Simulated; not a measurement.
# Geometry relaxation, with input and output: ZnSe (part 1 of 2)

- system: ZnSe (Fm-3m, 2 atoms in the cell)
- method: DFT, PBE, PAW with the program's default frozen-core files, scalar-relativistic, no spin polarisation

The structure was built on a prototype by a generator; it need not be a known phase. It belongs to a series of runs on one base structure; here: cell relaxed at zero pressure. Figures and captions count atoms from 1; the log counts them from 0 in places.

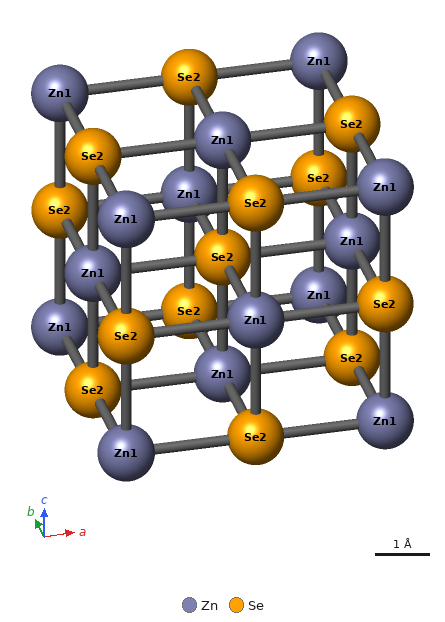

Figure 1. The structure as given in the input (ball-and-stick view of the cell 4 times as large as that of the calculation, set on its symmetry axes, seen at an oblique angle; atoms are numbered from 1 in the order of the input). Near neighbours in the crystal (not all of them lie inside the picture): Zn has 6 Se at 2.49 Å; Se has 6 Zn at 2.49 Å.

Input file
```yaml
crystal:
  lattice:
    - [0.0, 2.4940015978, 2.4940015978]
    - [2.4940015978, 0.0, 2.4940015978]
    - [2.4940015978, 2.4940015978, 0.0]
  atoms:
    - { symbol: Zn, position: [0.0, 0.0, 0.0] }
    - { symbol: Se, position: [0.5, 0.5, 0.5] }
kpoints:
  mp_grid: { grid: [14, 14, 14] }
scf:
  occupations: { method: fermi_dirac, width: 0.1 }
hamiltonian:
  xc: pbe
  pseudopotentials: { kind: paw }
output:
  forces: true
  stress: true
  write_density: true
  write_potential: true
  elf: true
  volumetric_format: npy
relax:
  f_tol: 0.005
  max_steps: 40
  cell: {}
```

Run on 1 thread of Intel Xeon (Sapphire Rapids), 64 GiB of memory available, shared host.

Launched with:
```bash
dft run input.yaml --threads 1 --pin off --max-ram 3584MiB --backend cpu --events-out ev --progress --plain --runs-dir out
```

The program's output
```
Engine: dft, x86_64-unknown-linux-gnu
Pseudopotentials: kind: paw
Pseudopotential: Zn, paw, valence charge 12, recommended cutoff 420 eV (normal), Zn.paw
Pseudopotential: Se, paw, valence charge 16, recommended cutoff 420 eV (normal), Se.paw
Functional definition: PBE
  parameter kappa = 0.804
  parameter beta = 0.06672455060314922
  exchange = pbe_x(kappa = kappa, mu = beta*pi^2/3)
  correlation = pbe_c(beta = beta)
Crystal: 2 atoms, lattice volume = 31.026 Å³
Basis set: ecut = 420 eV, 609 PW (Γ), exchange–correlation on 48×48×48 points (8 copies of the dense FFT grid, shifted against one another)
Bands: 18, of which v1, the nominal top of the filled ones, is band 14 counted from 1 (13 counted from 0)
Symmetry: 48 space group operations
Space group: Fm-3m (ITA 225), of the structure as read, at distance tolerance 3.1e-5 Å
k-points: 104 of 2744
Non-local potential: Zn, projectors of the file, l = 0: 2, l = 1: 2, l = 2: 3, l = 3: 1
Non-local potential: Se, projectors of the file, l = 0: 2, l = 1: 2, l = 2: 3, l = 3: 1
PAW form: soft (Blöchl's): semilocal exchange-correlation on the pseudo side does not see the compensation charge
PAW one-centre angular grid: Zn, 590 points (default); XC on 64 Gauss nodes
PAW one-centre angular grid: Se, 590 points (default); XC on 64 Gauss nodes
Initial density: superposition of atomic densities (neutral atoms: chi_scale 0, normalization atom), corrected by the library's trained network
Initial wavefunctions: pseudopotential atomic-orbital guess
Functional: x = pbe(κ = 0.804, μ = 0.2195149727645171), c = pbe(β = 0.06672455060314922)
SCF iter   1: F=—  HF=-8788.427376 eV  |F-HF|=—  |Δ(HF+E_count)|=         —  Δρ=1.09e-3  dr2=1.80e-4  ethr=1.77e-3  ⟨swp⟩=5.1  Hψ=9250  notcnv=0
preconditioner: auto → Kerker (q_TF=auto, 2.682 Å⁻¹)  [metal: Δε(μ)=0.096 eV  Ē_g=13.242 eV  σ=0.100 eV  W_gap=0.23  n_scr=14 (ndim 8)  ℏωp=28.3 eV  f_vac=0.000  D(μ)=0.49/eV (n_scr^D=0)]
SCF iter   2: F=—  HF=-8788.427506 eV  |F-HF|=—  |Δ(HF+E_count)|=   1.30e-4  Δρ=6.08e-4  dr2=5.47e-5  ethr=6.42e-7  ⟨swp⟩=2.4  Hψ=4166  notcnv=0
SCF iter   3: F=—  HF=-8788.427525 eV  |F-HF|=—  |Δ(HF+E_count)|=   1.86e-5  Δρ=3.73e-4  dr2=2.11e-5  ethr=1.95e-7  ⟨swp⟩=2.2  Hψ=3307  notcnv=0
SCF iter   4: F=—  HF=-8788.427534 eV  |F-HF|=—  |Δ(HF+E_count)|=   9.36e-6  Δρ=6.15e-5  dr2=1.35e-6  ethr=7.53e-8  ⟨swp⟩=2.1  Hψ=2794  notcnv=0
SCF iter   5: F=—  HF=-8788.427534 eV  |F-HF|=—  |Δ(HF+E_count)|=   8.37e-7  Δρ=6.06e-5  dr2=6.89e-7  ethr=4.81e-9  ⟨swp⟩=2.0  Hψ=3336  notcnv=0
SCF iter   6: F=-8788.427533 eV  HF=-8788.427533 eV  |F-HF|=6.39e-9  |Δ(HF+E_count)|=   4.95e-7  Δρ=1.84e-5  dr2=9.41e-8  ethr=3.57e-10  ⟨swp⟩=6.1  Hψ=11971  notcnv=0
SCF 1 converged in 6 iterations: F = -8788.427533 eV  dr2 = 9.41e-8
  greatest PAW one-centre occupation: 1.000 electrons in one spin orbital (limit 2), on the Se atom at site 1 (counted from 0), in its partial waves of l = 2
relax step   1: F+E_penalty+E_count = -8788.42753303 eV  Δ(F+E_penalty+E_count) = +0.000e0 eV  max|allowed force component| = 1.318e-29 eV/Å  Δτ_max = 0.0000 Å  P = +25.726 GPa  Ω = 31.026 Å³  (6 SCF iters, dr2 threshold 1.00e-7 eV, accepted)
Crystal: 2 atoms, lattice volume = 35.788 Å³
Basis set: ecut = 420 eV, 725 PW (Γ), exchange–correlation on 48×48×48 points (8 copies of the dense FFT grid, shifted against one another)
Initial density: handed on by an earlier stage of this run
Initial wavefunctions: those handed on with the density
iter 1 solved again at ethr=1.91e-5 eV; its pass at ethr=3.10e-3 eV (dr2=5.36e-3 eV) is discarded
SCF iter   1: F=—  HF=-8788.869866 eV  |F-HF|=—  |Δ(HF+E_count)|=         —  Δρ=4.19e-3  dr2=5.34e-3  ethr=1.91e-5  ⟨swp⟩=1.9  Hψ=13780  notcnv=0
preconditioner: auto → Kerker (q_TF=auto, 2.619 Å⁻¹)  [metal: Δε(μ)=0.043 eV  Ē_g=12.310 eV  σ=0.100 eV  W_gap=0.11  n_scr=14 (ndim 8)  ℏωp=26.3 eV  f_vac=0.004  D(μ)=0.53/eV (n_scr^D=0)]
SCF iter   2: F=—  HF=-8788.869850 eV  |F-HF|=—  |Δ(HF+E_count)|=   1.57e-5  Δρ=3.17e-3  dr2=2.47e-3  ethr=1.91e-5  ⟨swp⟩=2.3  Hψ=2651  notcnv=0
SCF iter   3: F=—  HF=-8788.870779 eV  |F-HF|=—  |Δ(HF+E_count)|=   9.29e-4  Δρ=1.59e-3  dr2=7.66e-4  ethr=8.82e-6  ⟨swp⟩=2.1  Hψ=2736  notcnv=0
SCF iter   4: F=—  HF=-8788.870505 eV  |F-HF|=—  |Δ(HF+E_count)|=   2.74e-4  Δρ=4.46e-4  dr2=8.79e-5  ethr=2.74e-6  ⟨swp⟩=2.6  Hψ=3672  notcnv=0
SCF iter   5: F=—  HF=-8788.870563 eV  |F-HF|=—  |Δ(HF+E_count)|=   5.76e-5  Δρ=1.80e-4  dr2=1.19e-5  ethr=3.14e-7  ⟨swp⟩=2.0  Hψ=3332  notcnv=0
SCF iter   6: F=—  HF=-8788.870562 eV  |F-HF|=—  |Δ(HF+E_count)|=   1.16e-6  Δρ=6.23e-5  dr2=1.21e-6  ethr=4.26e-8  ⟨swp⟩=2.0  Hψ=3336  notcnv=0
SCF iter   7: F=-8788.870563 eV  HF=-8788.870563 eV  |F-HF|=1.48e-8  |Δ(HF+E_count)|=   1.02e-6  Δρ=2.00e-5  dr2=7.37e-8  ethr=7.14e-10  ⟨swp⟩=7.0  Hψ=13815  notcnv=0
SCF 2 converged in 7 iterations: F = -8788.870563 eV  dr2 = 7.37e-8
relax step   2: F+E_penalty+E_count = -8788.87056257 eV  Δ(F+E_penalty+E_count) = -4.430e-1 eV  max|allowed force component| = 5.210e-30 eV/Å  Δτ_max = 0.0000 Å  P = +6.548 GPa  Ω = 35.788 Å³  energy of the carried Pulay correction = -2.873e-3 eV  (7 SCF iters, dr2 threshold 2.00e-7 eV, accepted)
Crystal: 2 atoms, lattice volume = 37.764 Å³
iter 1 solved again at ethr=4.29e-6 eV; its pass at ethr=3.10e-3 eV (dr2=1.20e-3 eV) is discarded
SCF iter   1: F=—  HF=-8788.919533 eV  |F-HF|=—  |Δ(HF+E_count)|=         —  Δρ=1.51e-3  dr2=9.84e-4  ethr=4.29e-6  ⟨swp⟩=2.0  Hψ=13210  notcnv=0
preconditioner: auto → Kerker (q_TF=auto, 2.596 Å⁻¹)  [metal: Δε(μ)=0.035 eV  Ē_g=12.025 eV  σ=0.100 eV  W_gap=0.09  n_scr=14 (ndim 8)  ℏωp=25.6 eV  f_vac=0.002  D(μ)=0.55/eV (n_scr^D=0)]
SCF iter   2: F=—  HF=-8788.919391 eV  |F-HF|=—  |Δ(HF+E_count)|=   1.42e-4  Δρ=1.11e-3  dr2=3.34e-4  ethr=3.51e-6  ⟨swp⟩=2.0  Hψ=2453  notcnv=0
SCF iter   3: F=—  HF=-8788.919425 eV  |F-HF|=—  |Δ(HF+E_count)|=   3.34e-5  Δρ=5.04e-4  dr2=1.17e-4  ethr=1.19e-6  ⟨swp⟩=2.0  Hψ=2541  notcnv=0
SCF iter   4: F=—  HF=-8788.919442 eV  |F-HF|=—  |Δ(HF+E_count)|=   1.72e-5  Δρ=1.74e-4  dr2=1.43e-5  ethr=4.19e-7  ⟨swp⟩=2.0  Hψ=2712  notcnv=0
SCF iter   5: F=—  HF=-8788.919448 eV  |F-HF|=—  |Δ(HF+E_count)|=   6.53e-6  Δρ=4.73e-5  dr2=7.93e-7  ethr=5.12e-8  ⟨swp⟩=2.0  Hψ=2816  notcnv=0
SCF iter   6: F=-8788.919449 eV  HF=-8788.919449 eV  |F-HF|=5.09e-9  |Δ(HF+E_count)|=   4.74e-7  Δρ=2.14e-5  dr2=1.68e-7  ethr=7.14e-10  ⟨swp⟩=9.4  Hψ=14980  notcnv=0
SCF 3 converged in 6 iterations: F = -8788.919449 eV  dr2 = 1.68e-7
  Residual-converged pass: ⟨swp⟩=1.0  Hψ=2288  notcnv=0  max |occ|·‖R‖ = 7.0e-9 eV (tolerance 1.0e-8 eV)  dr2=1.68e-7  dr2_onsite=6.33e-8  max |Δocc| = 1.3e-10
relax step   3: F+E_penalty+E_count = -8788.91944887 eV  Δ(F+E_penalty+E_count) = -4.889e-2 eV  max|allowed force component| = 4.569e-30 eV/Å  Δτ_max = 0.0000 Å  P = +1.775 GPa  Ω = 37.764 Å³  energy of the carried Pulay correction = -3.949e-3 eV  (6 SCF iters, dr2 threshold 2.00e-7 eV, accepted)
Crystal: 2 atoms, lattice volume = 38.749 Å³
Basis set: ecut = 420 eV, 749 PW (Γ), exchange–correlation on 48×48×48 points (8 copies of the dense FFT grid, shifted against one another)
iter 1 solved again at ethr=1.00e-6 eV; its pass at ethr=3.10e-3 eV (dr2=2.80e-4 eV) is discarded
SCF iter   1: F=—  HF=-8788.923800 eV  |F-HF|=—  |Δ(HF+E_count)|=         —  Δρ=7.50e-4  dr2=2.66e-4  ethr=1.00e-6  ⟨swp⟩=3.6  Hψ=13484  notcnv=0
preconditioner: auto → Kerker (q_TF=auto, 2.584 Å⁻¹)  [metal: Δε(μ)=0.033 eV  Ē_g=11.901 eV  σ=0.100 eV  W_gap=0.08  n_scr=14 (ndim 8)  ℏωp=25.3 eV  f_vac=0.002  D(μ)=0.56/eV (n_scr^D=0)]
SCF iter   2: F=—  HF=-8788.923750 eV  |F-HF|=—  |Δ(HF+E_count)|=   4.97e-5  Δρ=5.38e-4  dr2=7.65e-5  ethr=9.50e-7  ⟨swp⟩=2.0  Hψ=2481  notcnv=0
SCF iter   3: F=—  HF=-8788.923759 eV  |F-HF|=—  |Δ(HF+E_count)|=   8.66e-6  Δρ=2.74e-4  dr2=3.31e-5  ethr=2.73e-7  ⟨swp⟩=2.0  Hψ=2428  notcnv=0
SCF iter   4: F=—  HF=-8788.923766 eV  |F-HF|=—  |Δ(HF+E_count)|=   6.87e-6  Δρ=7.78e-5  dr2=2.69e-6  ethr=1.18e-7  ⟨swp⟩=2.2  Hψ=2852  notcnv=0
SCF iter   5: F=—  HF=-8788.923768 eV  |F-HF|=—  |Δ(HF+E_count)|=   2.03e-6  Δρ=2.99e-5  dr2=4.66e-7  ethr=9.61e-9  ⟨swp⟩=2.0  Hψ=3333  notcnv=0
SCF iter   6: F=—  HF=-8788.923767 eV  |F-HF|=—  |Δ(HF+E_count)|=   7.21e-7  Δρ=2.10e-5  dr2=1.29e-7  ethr=7.14e-10  ⟨swp⟩=9.0  Hψ=15660  notcnv=0
SCF iter   7: F=-8788.923767 eV  HF=-8788.923767 eV  |F-HF|=4.06e-8  |Δ(HF+E_count)|=   3.93e-8  Δρ=3.29e-6  dr2=2.37e-9  ethr=4.62e-10  ⟨swp⟩=9.3  Hψ=14070  notcnv=0
SCF 4 converged in 7 iterations: F = -8788.923767 eV  dr2 = 2.37e-9
  Residual-converged pass: ⟨swp⟩=1.0  Hψ=2288  notcnv=0  max |occ|·‖R‖ = 7.1e-9 eV (tolerance 1.0e-8 eV)  dr2=2.37e-9  dr2_onsite=6.74e-8  max |Δocc| = 4.0e-11
relax step   4: F+E_penalty+E_count = -8788.92376688 eV  Δ(F+E_penalty+E_count) = -4.318e-3 eV  max|allowed force component| = 4.569e-30 eV/Å  Δτ_max = 0.0000 Å  P = -0.161 GPa  Ω = 38.749 Å³  energy of the carried Pulay correction = -4.463e-3 eV  (7 SCF iters, dr2 threshold 2.00e-7 eV, accepted)
Crystal: 2 atoms, lattice volume = 38.663 Å³
iter 1 solved again at ethr=8.52e-9 eV; its pass at ethr=3.10e-3 eV (dr2=2.39e-6 eV) is discarded
SCF iter   1: F=—  HF=-8788.923848 eV  |F-HF|=—  |Δ(HF+E_count)|=         —  Δρ=6.56e-5  dr2=1.96e-6  ethr=8.52e-9  ⟨swp⟩=3.0  Hψ=12596  notcnv=0
preconditioner: auto → Kerker (q_TF=auto, 2.585 Å⁻¹)  [metal: Δε(μ)=0.039 eV  Ē_g=11.929 eV  σ=0.100 eV  W_gap=0.10  n_scr=14 (ndim 8)  ℏωp=25.3 eV  f_vac=0.002  D(μ)=0.56/eV (n_scr^D=0)]
SCF iter   2: F=—  HF=-8788.923855 eV  |F-HF|=—  |Δ(HF+E_count)|=   6.51e-6  Δρ=4.81e-5  dr2=5.50e-7  ethr=6.99e-9  ⟨swp⟩=3.0  Hψ=3815  notcnv=0
SCF iter   3: F=—  HF=-8788.923855 eV  |F-HF|=—  |Δ(HF+E_count)|=   2.76e-8  Δρ=2.48e-5  dr2=2.40e-7  ethr=1.96e-9  ⟨swp⟩=2.0  Hψ=2403  notcnv=0
SCF iter   4: F=-8788.923855 eV  HF=-8788.923855 eV  |F-HF|=2.12e-9  |Δ(HF+E_count)|=   2.67e-8  Δρ=7.18e-6  dr2=2.34e-8  ethr=2.31e-10  ⟨swp⟩=7.0  Hψ=13261  notcnv=0
SCF 5 converged in 4 iterations: F = -8788.923855 eV  dr2 = 2.34e-8
relax step   5: F+E_penalty+E_count = -8788.92385459 eV  Δ(F+E_penalty+E_count) = -8.771e-5 eV  max|allowed force component| = 2.038e-29 eV/Å  Δτ_max = 0.0000 Å  P = -0.002 GPa  Ω = 38.663 Å³  energy of the carried Pulay correction = -4.419e-3 eV  (4 SCF iters, dr2 threshold 6.46e-8 eV, accepted)
Basis set: ecut = 420 eV, 749 PW (Γ), exchange–correlation on 54×54×54 points (8 copies of the dense FFT grid, shifted against one another)
Initial wavefunctions: pseudopotential atomic-orbital guess (no wavefunctions were taken with the density)
iter 1 solved again at ethr=3.47e-7 eV; its pass at ethr=3.10e-3 eV (dr2=9.70e-5 eV) is discarded
SCF iter   1: F=—  HF=-8788.916587 eV  |F-HF|=—  |Δ(HF+E_count)|=         —  Δρ=1.98e-3  dr2=4.40e-5  ethr=3.47e-7  ⟨swp⟩=2.2  Hψ=13443  notcnv=0
preconditioner: auto → Kerker (q_TF=auto, 2.585 Å⁻¹)  [metal: Δε(μ)=0.037 eV  Ē_g=11.930 eV  σ=0.100 eV  W_gap=0.09  n_scr=14 (ndim 8)  ℏωp=25.3 eV  f_vac=0.002  D(μ)=0.56/eV (n_scr^D=0)]
SCF iter   2: F=—  HF=-8788.925424 eV  |F-HF|=—  |Δ(HF+E_count)|=   8.84e-3  Δρ=1.02e-3  dr2=1.74e-5  ethr=1.57e-7  ⟨swp⟩=2.0  Hψ=2787  notcnv=0
SCF iter   3: F=—  HF=-8788.928412 eV  |F-HF|=—  |Δ(HF+E_count)|=   2.99e-3  Δρ=1.65e-4  dr2=7.11e-7  ethr=6.20e-8  ⟨swp⟩=2.0  Hψ=2771  notcnv=0
SCF iter   4: F=—  HF=-8788.928479 eV  |F-HF|=—  |Δ(HF+E_count)|=   6.73e-5  Δρ=2.54e-5  dr2=2.06e-7  ethr=2.54e-9  ⟨swp⟩=2.6  Hψ=3427  notcnv=0
SCF iter   5: F=—  HF=-8788.928479 eV  |F-HF|=—  |Δ(HF+E_count)|=   2.12e-9  Δρ=8.86e-6  dr2=2.52e-8  ethr=7.36e-10  ⟨swp⟩=2.9  Hψ=3765  notcnv=0
SCF iter   6: F=—  HF=-8788.928479 eV  |F-HF|=—  |Δ(HF+E_count)|=   9.35e-8  Δρ=8.20e-6  dr2=7.64e-9  ethr=9.00e-11  ⟨swp⟩=2.0  Hψ=2842  notcnv=0
SCF iter   7: F=—  HF=-8788.928479 eV  |F-HF|=—  |Δ(HF+E_count)|=   1.19e-7  Δρ=2.76e-6  dr2=1.49e-9  ethr=2.73e-11  ⟨swp⟩=2.0  Hψ=2731  notcnv=0
SCF iter   8: F=—  HF=-8788.928479 eV  |F-HF|=—  |Δ(HF+E_count)|=   1.49e-8  Δρ=7.99e-7  dr2=3.77e-10  ethr=5.32e-12  ⟨swp⟩=2.2  Hψ=2943  notcnv=0
SCF iter   9: F=—  HF=-8788.928479 eV  |F-HF|=—  |Δ(HF+E_count)|=  2.66e-10  Δρ=2.31e-7  dr2=2.60e-11  ethr=1.35e-12  ⟨swp⟩=2.0  Hψ=2813  notcnv=0
SCF iter  10: F=-8788.928479 eV  HF=-8788.928479 eV  |F-HF|=1.82e-12  |Δ(HF+E_count)|=  1.09e-11  Δρ=2.28e-8  dr2=1.96e-13  ethr=1.00e-12  ⟨swp⟩=5.2  Hψ=8159  notcnv=0
SCF 6 converged in 10 iterations: F = -8788.928479 eV  dr2 = 1.96e-13
relax step   6: F+E_penalty+E_count = -8788.92847942 eV  Δ(F+E_penalty+E_count) = -4.625e-3 eV  max|allowed force component| = 5.654e-30 eV/Å  Δτ_max = 0.0000 Å  P = +0.049 GPa  Ω = 38.663 Å³  stress off target by 4.89e-2 GPa  SCF on the basis re-selected at this cell (its energy is not comparable with the rows above)  (10 SCF iters)
```

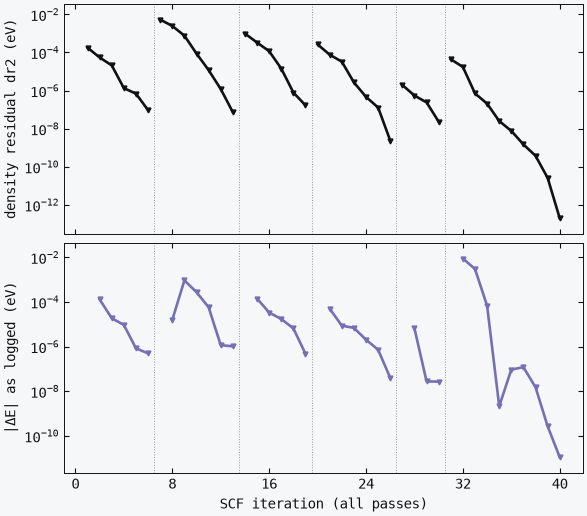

Figure 2. Convergence of the self-consistent field: density residual dr2 and size of the energy change against the SCF iteration. The dotted lines part the SCF passes of the relaxation: geometry steps, rejected trials and re-solves on a re-selected basis. The 6 passes take 4 to 10 iterations each, 40 in all.

The run behind this (2 atoms in its input) needed 16 s of wall time on one thread of Intel Xeon Platinum 8488C (Sapphire Rapids). The machine was shared with other jobs. The program was a development build.
